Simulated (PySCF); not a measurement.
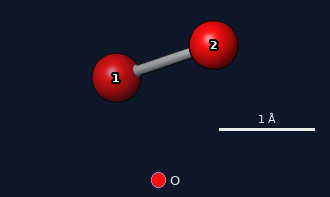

**Figure 1.** The structure as given in the input (ball-and-stick view, seen at a tilt; atoms are numbered from 1 in the order of the input).

Run report: O2 (charge +1), geometry relaxation

O2, charge +1, multiplicity 2, computed with wB97X/def2-TZVP, UKS (PySCF 2.14.0).

The atoms were displaced at random from an optimised geometry. The geometry is that of the parent species in another charge or spin state. Figures and captions count atoms from 1; the log counts them from 0 in places.

### Log
```
#|     Arguments passed to driver run_optimizer():      |#
customengine              <pyscf.geomopt.geometric_solver.PySCFEngine object>
maxiter                   80
----------------------------------------------------------
Custom engine selected.
Bonds will be generated from interatomic distances less than 1.20 times sum of covalent radii
6 internal coordinates being used (instead of 6 Cartesians)
Internal coordinate system (atoms numbered from 1):
Distance 1-2
Translation-X 1-2
Translation-Y 1-2
Translation-Z 1-2
Rotation-A 1-2
Rotation-B 1-2
Rotation-C 1-2
<class 'geometric.internal.Distance'> : 1
<class 'geometric.internal.TranslationX'> : 1
<class 'geometric.internal.TranslationY'> : 1
<class 'geometric.internal.TranslationZ'> : 1
<class 'geometric.internal.RotationA'> : 1
<class 'geometric.internal.RotationB'> : 1
<class 'geometric.internal.RotationC'> : 1
> ===== Optimization Info: ====
> Job type: Energy minimization
> Maximum number of optimization cycles: 80
> Initial / maximum trust radius (Angstrom): 0.100 / 0.300
> Convergence Criteria:
> Will converge when all 5 criteria are reached:
>  |Delta-E| < 1.00e-06
>  RMS-Grad  < 3.00e-04
>  Max-Grad  < 4.50e-04
>  RMS-Disp  < 1.20e-03
>  Max-Disp  < 1.80e-03
> === End Optimization Info ===

Geometry optimization cycle 1
Cartesian coordinates (Angstrom)
 Atom        New coordinates             dX        dY        dZ
   O   0.529588  -0.160375   0.262885    0.000000  0.000000  0.000000
   O  -0.536796   0.176181  -0.268465    0.000000  0.000000  0.000000

WARN: Mole.unit (angstrom) is changed to Bohr

WARN: HOMO -0.252678648312669 >= LUMO -0.252678648312673

converged SCF energy = -149.865928790411  <S^2> = 0.7530294  2S+1 = 2.0030271
--------------- SecondOrderUKS_Scanner gradients ---------------
         x                y                z
0 O     0.1914962587    -0.0604372153     0.0954151650
1 O    -0.1914962587     0.0604372153    -0.0954151650
----------------------------------------------
cycle 1: E = -149.86592879  dE = -149.866  norm(grad) = 0.314412
Step    0 : Gradient = 2.223e-01/2.223e-01 (rms/max) Energy = -149.8659287904
Hessian Eigenvalues: 5.00000e-02 5.00000e-02 5.00000e-02 ... 5.00000e-02 5.00000e-02 8.78114e-01

Geometry optimization cycle 2
Cartesian coordinates (Angstrom)
 Atom        New coordinates             dX        dY        dZ
   O   0.471871  -0.142158   0.234172   -0.057717  0.018217 -0.028713
   O  -0.479079   0.157964  -0.239752    0.057717 -0.018217  0.028713
converged SCF energy = -149.900529433437  <S^2> = 0.75246804  2S+1 = 2.0024665
--------------- SecondOrderUKS_Scanner gradients ---------------
         x                y                z
0 O     0.0119355291    -0.0037673318     0.0059435402
1 O    -0.0119355291     0.0037673318    -0.0059435402
----------------------------------------------
cycle 2: E = -149.900529433  dE = -0.0346006  norm(grad) = 0.0195947
Step    1 : Displace = 6.699e-02/6.699e-02 (rms/max) Trust = 1.000e-01 (=) Grad = 1.386e-02/1.386e-02 (rms/max) E (change) = -149.9005294334 (-3.460e-02) Quality = 1.229
Hessian Eigenvalues: 5.00000e-02 5.00000e-02 5.00000e-02 ... 5.00000e-02 5.00000e-02 8.23389e-01

Geometry optimization cycle 3
Cartesian coordinates (Angstrom)
 Atom        New coordinates             dX        dY        dZ
   O   0.468003  -0.140928   0.232339   -0.003868  0.001230 -0.001833
   O  -0.475211   0.156734  -0.237919    0.003868 -0.001230  0.001833
converged SCF energy = -149.900569224347  <S^2> = 0.75242966  2S+1 = 2.0024282
--------------- SecondOrderUKS_Scanner gradients ---------------
         x                y                z
0 O    -0.0080868721     0.0025511334    -0.0040353174
1 O     0.0080868721    -0.0025511334     0.0040353174
----------------------------------------------
cycle 3: E = -149.900569224  dE = -3.97909e-05  norm(grad) = 0.0132808
Step    2 : Displace = 4.452e-03/4.452e-03 (rms/max) Trust = 1.414e-01 (+) Grad = 9.391e-03/9.391e-03 (rms/max) E (change) = -149.9005692243 (-3.979e-05) Quality = 0.341
Hessian Eigenvalues: 4.99996e-02 5.00000e-02 5.00000e-02 ... 5.00000e-02 5.00000e-02 1.38147e+00

Geometry optimization cycle 4
Cartesian coordinates (Angstrom)
 Atom        New coordinates             dX        dY        dZ
   O   0.469542  -0.141404   0.233142    0.001538 -0.000475  0.000803
   O  -0.476750   0.157210  -0.238722   -0.001538  0.000475 -0.000803
converged SCF energy = -149.900600345322  <S^2> = 0.75244515  2S+1 = 2.0024437
--------------- SecondOrderUKS_Scanner gradients ---------------
         x                y                z
0 O     0.0001635700    -0.0000523277     0.0000773741
1 O    -0.0001635700     0.0000523277    -0.0000773741
----------------------------------------------
cycle 4: E = -149.900600345  dE = -3.1121e-05  norm(grad) = 0.000266384
Step    3 : Displace = 1.799e-03/1.799e-03 (rms/max) Trust = 1.414e-01 (=) Grad = 1.884e-04/1.884e-04 (rms/max) E (change) = -149.9006003453 (-3.112e-05) Quality = 0.975
Hessian Eigenvalues: 4.99988e-02 5.00000e-02 5.00000e-02 ... 5.00000e-02 5.00000e-02 1.40918e+00

Geometry optimization cycle 5
Cartesian coordinates (Angstrom)
 Atom        New coordinates             dX        dY        dZ
   O   0.469486  -0.141373   0.233191   -0.000056  0.000031  0.000049
   O  -0.476694   0.157179  -0.238771    0.000056 -0.000031 -0.000049
converged SCF energy = -149.900600359269  <S^2> = 0.75244485  2S+1 = 2.0024434
--------------- SecondOrderUKS_Scanner gradients ---------------
         x                y                z
0 O     0.0000040075    -0.0000021735    -0.0000027276
1 O    -0.0000040075     0.0000021735     0.0000027276
----------------------------------------------
cycle 5: E = -149.900600359  dE = -1.39477e-08  norm(grad) = 7.51319e-06
```

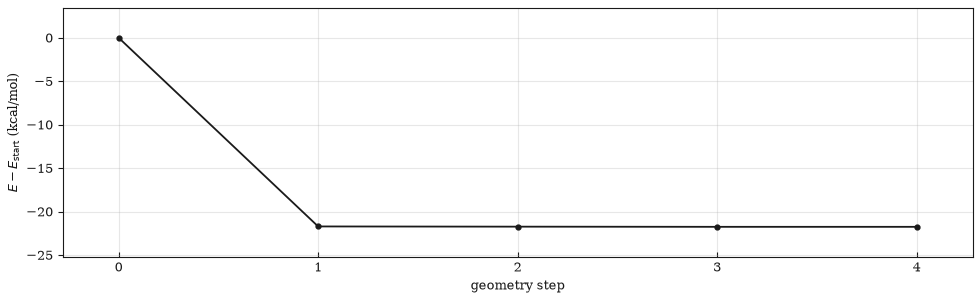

**Figure 2.** Progress of the relaxation, step by step (steps are counted from 0).

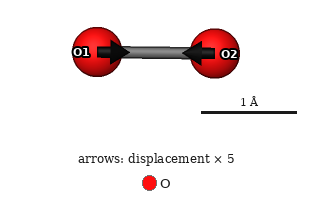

**Figure 3.** The starting structure with the displacements as black arrows, magnified 5 times (ball-and-stick view, seen at a tilt). The two geometries are laid on each other by the best rigid fit. Over 4 geometry steps the energy falls by 21.8 kcal/mol. Largest force component: 9.8 eV/Å at the start, 0.00021 eV/Å at the end. The largest moves after the best rigid fit, 0.070 Å, are those of O1 and O2. Among the contacts that change: O1–O2 1.238 → 1.099 Å. (Atoms are counted from 1 in the order of the input.)

```
Step    4 : Displace = 3.534e-05/3.534e-05 (rms/max) Trust = 2.000e-01 (+) Grad = 5.313e-06/5.313e-06 (rms/max) E (change) = -149.9006003593 (-1.395e-08) Quality = 1.064
Hessian Eigenvalues: 4.99988e-02 5.00000e-02 5.00000e-02 ... 5.00000e-02 5.00000e-02 1.40918e+00
Converged! =D

converged: True
O           0.46948575       -0.14137283        0.23319064
O          -0.47669375        0.15717883       -0.23877064

WARN: HOMO -0.208691033236319 >= LUMO -0.208691033236318

converged SCF energy = -149.900600332995  <S^2> = 0.75244483  2S+1 = 2.0024433
E(WB97X) = -149.900600333
frequencies (1/cm) [2143.6]
temperature 298.1500 [K]
pressure 101325.00 [Pa]
Rotational constants [GHz] inf 52.33571 52.33571
Symmetry number 2
Zero-point energy (ZPE) 0.00488 [Eh]   12821.332 [J/mol]
                           tot       elec      trans        rot        vib
Entropy [J/mol/K]       200.001      5.763    151.969     42.266      0.003
Cv [J/mol/K]             20.815      0.000     12.472      8.314      0.029
Cp [J/mol/K]             29.129      0.000     20.786      8.314      0.029
Internal energy [J/mol]                      3718.434   2478.956  12822.157
Internal energy [Eh]   -149.89336  -149.90060
Enthalpy [J/mol]                             6197.391   2478.956  12822.157
Enthalpy [Eh]          -149.89241
Gibbs free energy [J/mol]                  -39112.055 -10122.774  12821.252
Gibbs free energy [Eh] -149.91512
```

### Trajectory as extended XYZ (Å, eV, eV/Å), 5 frames, from step=0 to step=4
```
2
Properties=species:S:1:pos:R:3:forces:R:3 step=0 energy=-4078.05967
O     0.5296   -0.1604    0.2629   -9.8471   3.1078  -4.9064
O    -0.5368    0.1762   -0.2685    9.8471  -3.1078   4.9064
2
Properties=species:S:1:pos:R:3:forces:R:3 step=1 energy=-4079.00120
O     0.4719   -0.1422    0.2342   -0.6138   0.1937  -0.3056
O    -0.4791    0.1580   -0.2398    0.6138  -0.1937   0.3056
2
Properties=species:S:1:pos:R:3:forces:R:3 step=2 energy=-4079.00229
O     0.4680   -0.1409    0.2323    0.4158  -0.1312   0.2075
O    -0.4752    0.1567   -0.2379   -0.4158   0.1312  -0.2075
2
Properties=species:S:1:pos:R:3:forces:R:3 step=3 energy=-4079.00313
O     0.4695   -0.1414    0.2331   -0.0084   0.0027  -0.0040
O    -0.4768    0.1572   -0.2387    0.0084  -0.0027   0.0040
2
Properties=species:S:1:pos:R:3:forces:R:3 step=4 energy=-4079.00313
O     0.4695   -0.1414    0.2332   -0.0002   0.0001   0.0001
O    -0.4767    0.1572   -0.2388    0.0002  -0.0001  -0.0001
```

The run was set up as follows.

### The input (job.py)
```python
import numpy
from pyscf import gto, dft, symm
from pyscf.hessian import thermo
from pyscf.geomopt.geometric_solver import kernel as optimise

molecule = gto.M(
    atom='O 0.529588 -0.160375 0.262885; O -0.536796 0.176181 -0.268465',
    max_memory=1860,
    charge=1,
    spin=1,
    verbose=3,
    basis='def2-tzvp',
)

calc0 = dft.UKS(molecule, xc='wb97x')
calc0.conv_tol = 1e-10
calc0.grids.level = 4
calc0 = calc0.newton()
converged, mol_eq = optimise(calc0, maxsteps=80)
print('converged:', converged)
print(mol_eq.tostring())

calc0.reset(mol_eq)
molecule = mol_eq
calc0.kernel()
e_final = calc0.e_tot
print('E(%s) = %.9f' % ('WB97X', e_final))
hess = calc0.Hessian().kernel()
modes = thermo.harmonic_analysis(molecule, hess)
print('frequencies (1/cm)', numpy.round(modes['freq_wavenumber'], 1))
symm.geom.TOLERANCE = 1e-3  # for the symmetry number
th = thermo.thermo(calc0, modes['freq_au'], 298.15, 101325)
thermo.dump_thermo(molecule, th)
```

Command:
```bash
OMP_NUM_THREADS=1 python job.py
```

### Summary

- outcome: converged
- total energy: −149.900600 hartree
- basis functions: 62
- ⟨S²⟩: 0.752
- zero-point energy: 0.004883 hartree
- wavenumbers, lowest and highest: 2144 cm⁻¹
- hardware: 1 thread of Arm Neoverse V1, 24 GiB of memory available, shared host
- wall time: 87 s
- peak memory: 0.91 GiB

The record of the run, not the program, notes: dipole of an ion depends on the origin.
